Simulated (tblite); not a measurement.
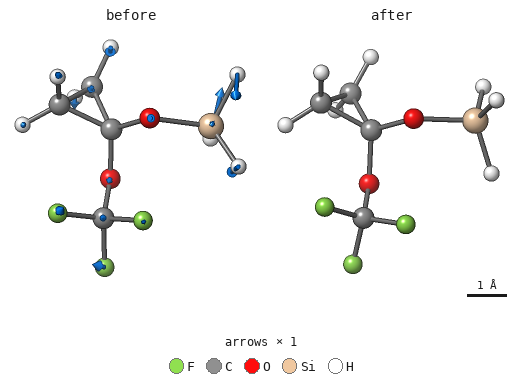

The structure of C4H7F3O2Si before (left) and after (right) a relaxation, at one scale. The blue arrows give the displacements, at their true length.

The picture is a ball-and-stick view, seen at a tilt.

Computed with GFN2-xTB geometry optimisation, gas phase in tblite. 

What changed between the two?

After 116 geometry steps the energy has fallen by 0.813 eV. The atom that moves furthest after the best rigid fit is an H atom (1.38 Å). By element the largest moves are H 1.38 Å, F 0.43 Å, O 0.24 Å, C 0.24 Å, Si 0.17 Å. Near-neighbour distances that change, for instance: C–F 1.414 → 1.332 Å, O–Si 1.711 → 1.646 Å, C–O 1.380 → 1.320 Å, C–O 1.377 → 1.433 Å. Among the angles between lasting bonds that change: C–O–Si 112.0° → 128.7°, O–Si–H 106.6° → 97.0°, H–Si–H 105.4° → 114.4°. Among other motions, torsion angles change about O–Si by about 55°. The run took 0.89 s on 1 thread of Arm Neoverse V1, on a shared host.
